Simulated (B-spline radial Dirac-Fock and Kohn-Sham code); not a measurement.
Neutral radium. Level of theory: Dirac partial waves in the static Dirac–Fock field with Furness–McCarthy exchange, no polarisation or absorption; calculated with a B-spline radial atomic code.

Before looking at the plot, say what to expect. Its caption: Differential cross section for elastic electron scattering against angle at 5.08 keV, computed at the marked angles.

At 5.08 keV the cross section is 857 bohr²/sr at 0°, 0.026 at 90° and 0.099 at 180°, with a minimum near 120°; the integral is 6.72 bohr².

Here it is:

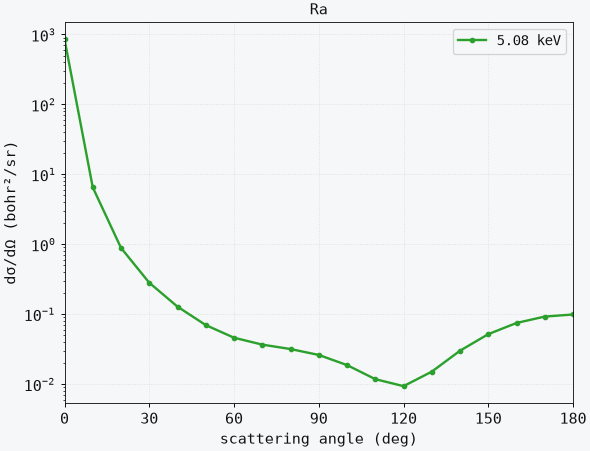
